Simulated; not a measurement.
# Settings and their price: twisted silicene bilayer, 87.80° (52 atoms)

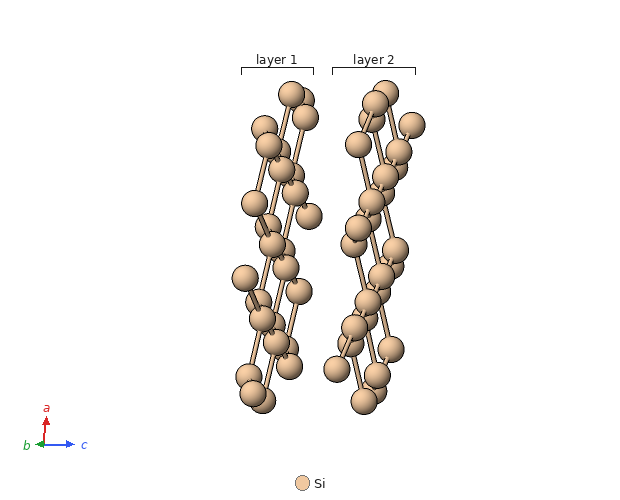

The cell (silicon light orange).

The cell holds 52 atoms: 52 Si. Cell: a = 13.917 Å, b = 13.917 Å, c = 20.140 Å, α = 90.0°, β = 90.0°, γ = 120.0°. It derives from Si (silicene). Silicene (a = 3.86 Å) under silicene (a = 3.86 Å), bilayer, commensurate cell of 13 unit cells a layer, twist 87.80 deg; facing planes 3.26 Å apart; 16 Å of vacuum; layers as built, displaced by a Gaussian of 0.01 Å. Regions: layer 1, 26 atoms (26 Si); layer 2, 26 atoms (26 Si). Vacuum lies along c.

Geometry: as built.

Reference run: Kohn-Sham DFT, PBE+D4, PAW (set soft_2), plane waves, cutoff 420 eV, k-mesh 3×3×1, fermi-dirac smearing of 0.05 eV.

```
r.m.s. force component : 0.239 eV/Å
SCF cycles             : 9
time                   : 2.2 min on 4 threads of AMD EPYC 7R43, shared host
```

Variants, in no order:
A. support functions high
B. Γ point alone
C. isolated slab (cell lengthened by the program)

Q: Order the variants from the smallest to the largest r.m.s. change of the forces.

C, A, B.

```csv
variant,"Δ force, r.m.s. (meV/Å)",share of r.m.s. force (%)
C. isolated slab (cell lengthened by the program),0.056,0.0234
A. support functions high,0.091,0.0383
B. Γ point alone,75.6,31.6
```

[Logs are printed without paths, hosts, clocks, repeated set-up lines and the standing remarks that a program may print on its own settings, such as how far it seeks lower states.]

[Hosts, paths, dates, database ids (printed as entryN), source tags and the programs' standing remarks are cut or masked in the printed files.]
